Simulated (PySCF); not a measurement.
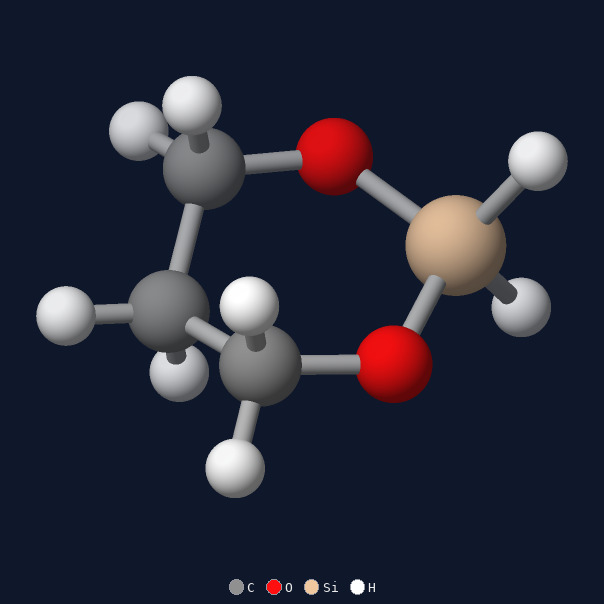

Computed geometry: GFN2-xTB optimisation. No frequency run is at hand to confirm it as a minimum. Level of theory: PBE0/pcSseg-1, gas phase (PySCF 2.14.0).

Question: Give the HOMO–LUMO gap at this level.

Answer: 8.82 eV.

Question: What is the dipole moment?

Answer: 2.04 D.

Question: What is the HOMO energy (Kohn–Sham orbital)?

Answer: −7.74 eV.

The geometry is semi-empirical. Around Si such bond lengths and angles can be off by a tenth of an ångström or more and by several degrees, and values that hang on the shape move with them.

The PBE0/pcSseg-1 NMR shielding run behind this (14 atoms in its input) took 14 s (wall time) on one thread (processor not recorded).
